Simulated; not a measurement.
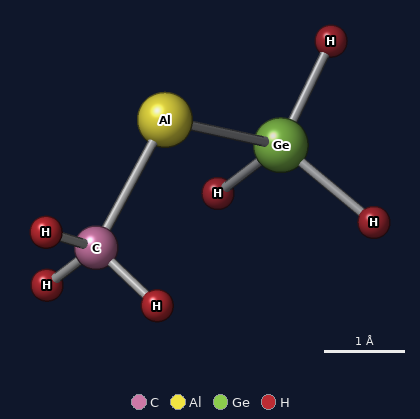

Fig. 1: The structure (ball-and-stick view, seen at a tilt). Sticks mark near contacts. Bond lengths as drawn: Al–C 1.97 Å, Al–Ge 2.51 Å, C–H 1.09 to 1.10 Å and Ge–H 1.54 to 1.55 Å.

Run report: CH6AlGe (charge +1), single-point calculation

System: CH6AlGe, charge +1.
Method: B3LYP/6-31G*, RKS.

The geometry is that of the parent species in another charge or spin state. The geometry comes from this level: PBE0-D4/def2-TZVP.

Input
```yaml
crystal:
  periodic: [false, false, false]
  atoms:
    - {symbol: C, position_ang: [-0.875600, 1.332100, -1.110000]}
    - {symbol: Al, position_ang: [0.881900, 0.543800, -0.713300]}
    - {symbol: Ge, position_ang: [0.948800, -1.269200, 1.023400]}
    - {symbol: H, position_ang: [-1.565200, 0.544800, -1.436000]}
    - {symbol: H, position_ang: [-0.851700, 2.107200, -1.878000]}
    - {symbol: H, position_ang: [-1.295700, 1.766800, -0.195400]}
    - {symbol: H, position_ang: [2.360300, -1.837600, 1.267600]}
    - {symbol: H, position_ang: [0.052500, -2.467400, 0.632600]}
    - {symbol: H, position_ang: [0.433100, -0.767000, 2.392200]}
basis:
  gaussian:
    orbitals: 6-31G_st_-spherical.json
hamiltonian:
  xc: {name: B3LYP}
total_charge: 1
accuracy: high
output: {orbitals: {seedname: orbitals}}
```

Hardware: 1 thread of Arm Neoverse V2, 112 GiB of memory available, shared host.

Run as:
```bash
dft run job.yaml --threads 1 --pin off --max-ram 2610MiB --events-out events.jsonl --progress --plain --runs-dir runs
```

What the program printed
```
Functional definition: B3LYP
  name "B3LYP"
  parameter a0 = 0.2
  parameter ax = 0.72
  parameter ac = 0.81
  exchange = (1 - a0 - ax)*slater_x + ax*b88_x + a0*exact_x
  correlation = (1 - ac)*vwn_rpa_c + ac*lyp_c
1678 factors; integrals over basis functions are off by at most 1.0e-8 eV
mean field evaluation 1: about -64224.4173 eV, gradient 6.4e1 eV
mean field evaluation 2: about -64198.1716 eV, gradient 9.5e1 eV
mean field evaluation 4: about -64235.2864 eV, gradient 7.4e0 eV
mean field evaluation 8: about -64235.5863 eV, gradient 7.0e-1 eV
mean field evaluation 16: about -64235.5883 eV, gradient 1.1e-4 eV
mean field -64235.58828527 eV, -2360.6143290381 hartree, gradient 5.5e-8 eV, S^2 0.000000; 0 other end points of the search recorded, 0 dependent functions left out
reference -64235.58832870 eV, -2360.6143306342 hartree; 28, 28 occupied and 48, 48 virtual orbitals, 1678 factors
Total energy: -64235.58832870 eV, -2360.6143306342 hartree
```

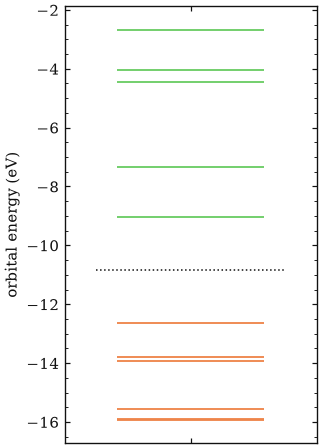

Fig. 2: Orbital energies near the frontier; the dotted line parts filled from empty levels, and levels within 0.02 eV of each other stand side by side. Highest filled −12.65 eV, lowest empty −9.04 eV, 3.61 eV apart.

Results in brief

| quantity | value |
| --- | --- |
| outcome | converged |
| total energy | −2360.614331 hartree |
| basis functions | 76 |
| SCF solution under orbital rotations | stable |
| HOMO | −12.65 eV |
| LUMO | −9.04 eV |
| wall time | 7.8 s |
| peak memory | 0.26 GiB |
